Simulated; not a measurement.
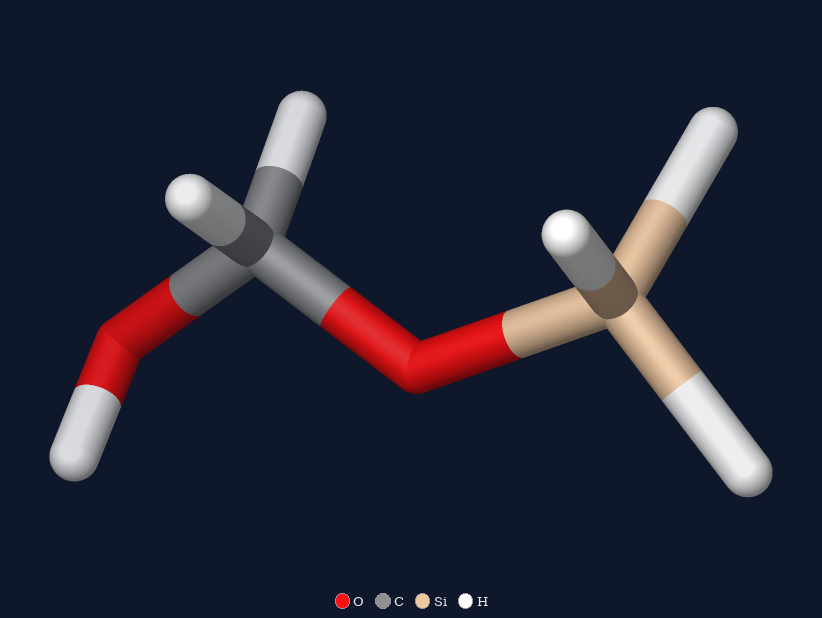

Starting geometry of the run.

Input:

```yaml
crystal:
  periodic: [false, false, false]
  atoms:
    - {symbol: O, position_ang: [0.863681, 1.105979, -1.833044]}
    - {symbol: C, position_ang: [0.545707, 0.829062, -0.517888]}
    - {symbol: O, position_ang: [-0.132726, -0.398728, -0.432623]}
    - {symbol: Si, position_ang: [-0.562717, -1.122374, 0.981169]}
    - {symbol: H, position_ang: [0.045416, 1.170088, -2.334717]}
    - {symbol: H, position_ang: [-0.085889, 1.616942, -0.078214]}
    - {symbol: H, position_ang: [1.497732, 0.783024, 0.022068]}
    - {symbol: H, position_ang: [-1.233774, -2.388962, 0.613607]}
    - {symbol: H, position_ang: [0.636277, -1.390490, 1.822174]}
    - {symbol: H, position_ang: [-1.490708, -0.255639, 1.760470]}
basis:
  gaussian: {orbitals: "6-31G*"}
hamiltonian: {xc: {name: PBE}}
md: {timestep: 1 fs, n_steps: 30, ensemble: nve, temperature: 1500, initial_velocities: maxwell_boltzmann, seed: 994}
```

Command:

```sh
dft run in.yaml --threads 2 --pin off --events-out ev --progress --plain --max-ram 4352MiB
```

Result (its end):

```
mean field -13095.16067527 eV, -481.2382785975 hartree, gradient 1.5e-5 eV, S^2 0.000000; 1 other end points of the search recorded, 0 dependent functions left out
the calculation of the forces begins
reference -13095.16070875 eV, -481.2382798280 hartree; 21, 21 occupied and 55, 55 virtual orbitals, 915 factors
md step    30: t =    30.00 fs  T =   806.6 K  F+E_penalty+E_count = -13095.16067527 eV  E_kin = 0.834062 eV  conserved = -13094.32661327 eV  (27 SCF iters)
Total energy: -13095.16070875 eV, -481.2382798280 hartree
Atom 0 at     0.857796     1.095629    -1.944708 Å, force     0.154736    -0.020381    -2.318319 eV/Å
Atom 1 at     0.574469     1.005388    -0.628106 Å, force    -1.559979    -0.748734     1.932833 eV/Å
Atom 2 at     0.010503    -0.291235    -0.260859 Å, force    -0.793477    -1.023550    -0.164803 eV/Å
Atom 3 at    -0.646604    -1.254362     1.010121 Å, force     1.191224     2.114039    -2.226530 eV/Å
Atom 4 at     0.086587     1.120234    -2.597664 Å, force     0.572875    -0.068541     1.537834 eV/Å
Atom 5 at    -0.116148     1.825634    -0.257626 Å, force     0.317097    -0.504979    -0.124567 eV/Å
Atom 6 at     1.518943     1.008697    -0.084698 Å, force     0.529591     0.592035    -0.032116 eV/Å
Atom 7 at    -1.538513    -2.302310     0.467445 Å, force    -0.243529    -0.075212    -0.108998 eV/Å
Atom 8 at     0.358832    -1.782861     1.875079 Å, force     1.260676    -1.148867     0.537209 eV/Å
Atom 9 at    -1.126044    -0.299865     1.955595 Å, force    -1.429214     0.884190     0.967457 eV/Å
Dipole moment:    -0.275409     0.123675    -0.033551 e Å
```

The run converged.

Cost: the run behind this (10 atoms in its input) needed 38 s on 2 threads of Arm Neoverse V1. The host was shared, so the time is rough. The program was a development build.
